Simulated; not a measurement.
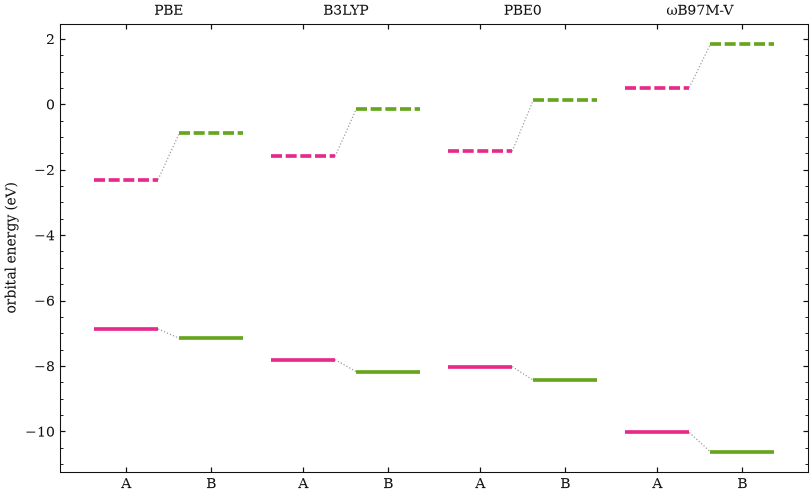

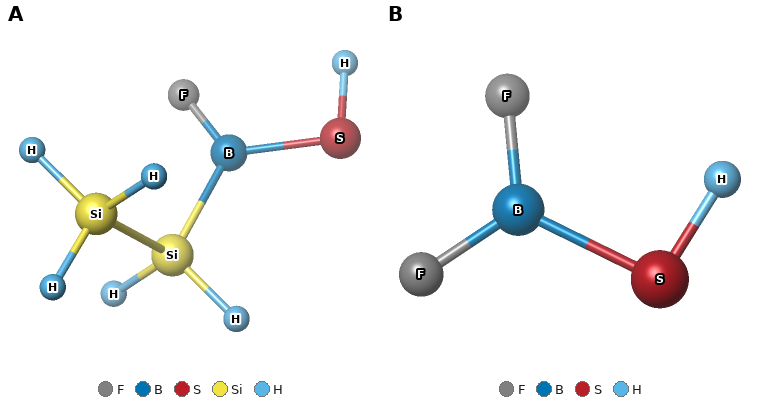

One change: A, BSi₂H₆SF (SMILES FB(S)[SiH2][SiH3]), becomes B, BHSF₂ (SMILES FB(F)S). Si₂H₅ on B is replaced by F. HOMO (solid) and LUMO (dashed) computed in def2-TZVPP at PBE0-D4/def2-TZVP geometries, both minima by their frequencies, gas phase. Empty levels above zero depend strongly on the basis.

### What does the change do to HOMO and LUMO?

PBE: the HOMO falls by 0.29 eV, the LUMO rises by 1.42 eV, and the separation goes from 4.57 to 6.27 eV. B3LYP: the HOMO falls by 0.37 eV, the LUMO rises by 1.45 eV, and the separation goes from 6.21 to 8.04 eV. PBE0: the HOMO falls by 0.42 eV, the LUMO rises by 1.57 eV, and the separation goes from 6.58 to 8.58 eV. ωB97M-V: the HOMO falls by 0.60 eV, the LUMO rises by 1.33 eV, and the separation goes from 10.54 to 12.46 eV.

### Do the functionals agree on the effect?

They agree on the direction for both levels; the HOMO shift lies between −0.60 and −0.29 eV and the LUMO shift between 1.33 and 1.57 eV, while the separations themselves differ by up to 6.2 eV between functionals.

Caveats: one conformer of each flexible molecule.
